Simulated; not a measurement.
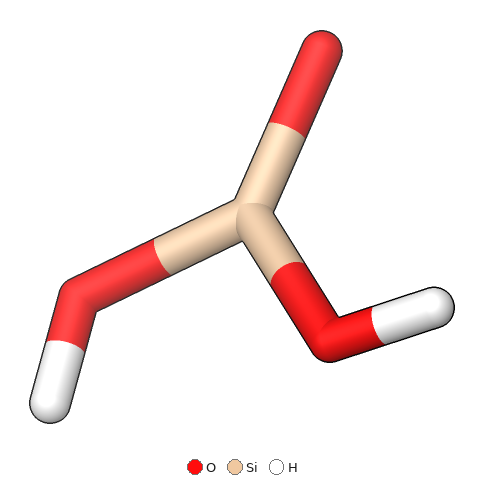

The picture shows a molecular structure as a stick model. Every bond is drawn as one stick, whatever its order.

Computed geometry: PBE0-D4/def2-TZVP optimisation. No frequency run is at hand to confirm it as a minimum.

> What is the molecular formula?

H2O3Si, 6 atoms: 2 hydrogen, 3 oxygen and 1 silicon.

> Which point group does it belong to?

Cs.

> How many atoms are distinct by symmetry?

6: 1 O, 1 Si, 1 O, 1 O, 1 H, 1 H.

The parts below concern this one geometry. Atoms keep their numbers from picture to picture.

## Dipole moment

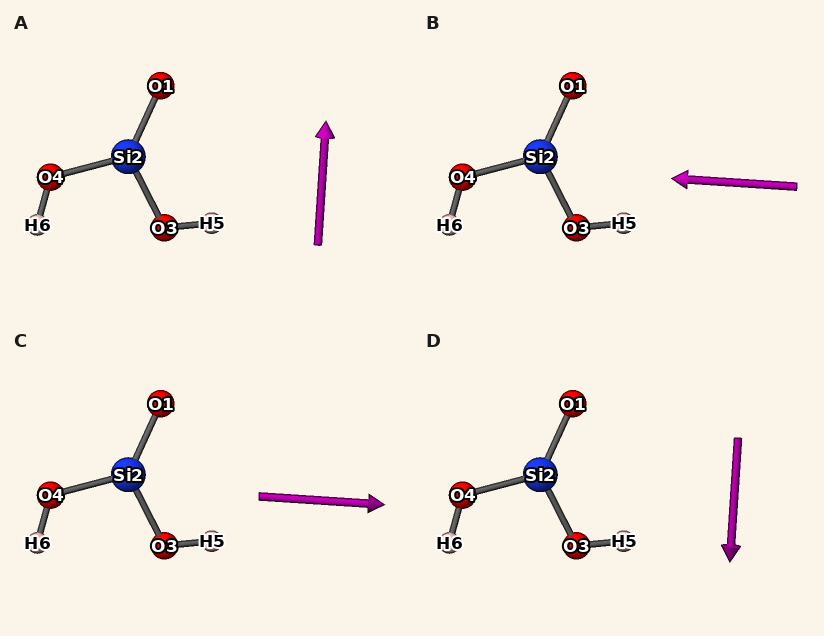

The same molecule four times, each with an arrow. No frequency run is at hand to confirm it as a minimum. Method: RKS PBE0-D4/def2-TZVP.

> Which arrow points along the dipole moment, from the negative to the positive end?

D. The dipole moment is 4.42 D; it points from the side of O1 to the side of O3, H5, H6 (the outermost atoms at the two ends).

## Electronic properties

No frequency run is at hand to confirm it as a minimum. Method: RKS PBE0-D4/def2-TZVPP.

Computed properties:

- HOMO energy (Kohn–Sham orbital): −8.40 eV
- LUMO energy (Kohn–Sham orbital): −1.02 eV
- HOMO–LUMO gap: 7.37 eV

## Charges

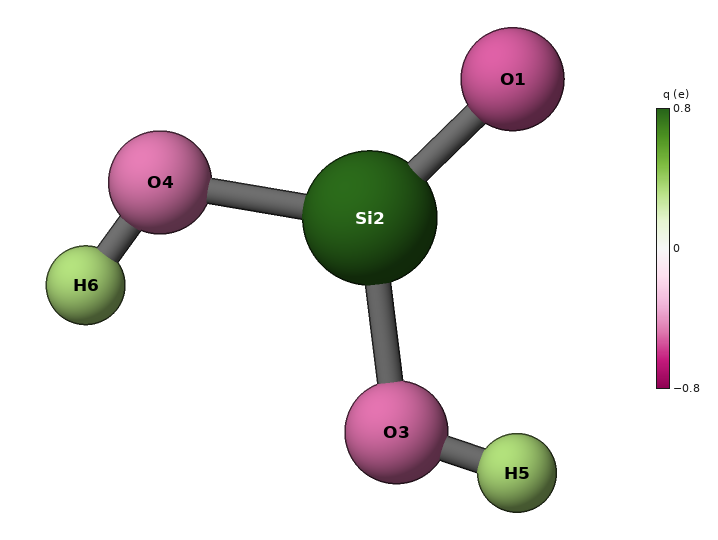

Atoms are coloured by their Mulliken charges. No frequency run is at hand to confirm it as a minimum. Level of theory: RKS PBE0-D4/def2-TZVP.

Give the Mulliken charges atom by atom.

```
atom  value (e)
  O1      −0.52
 Si2       0.78
  O3      −0.49
  O4      −0.47
  H5       0.35
  H6       0.35
```

Mulliken values depend strongly on the basis set and can even reverse the polarity of a bond.

Wall-clock times with 6 atoms in the input: PBE0-D4/def2-TZVPP, 2.2 s; PBE0-D4/def2-TZVP, 22 s. They ran on 2 threads of Arm Neoverse V2. Launch command: `dft run in.yaml --threads 2 --pin off --events-out ev --progress --plain --max-ram 4352MiB`. Each time covers all that its run computed. The hosts were shared, and the program was a development build.
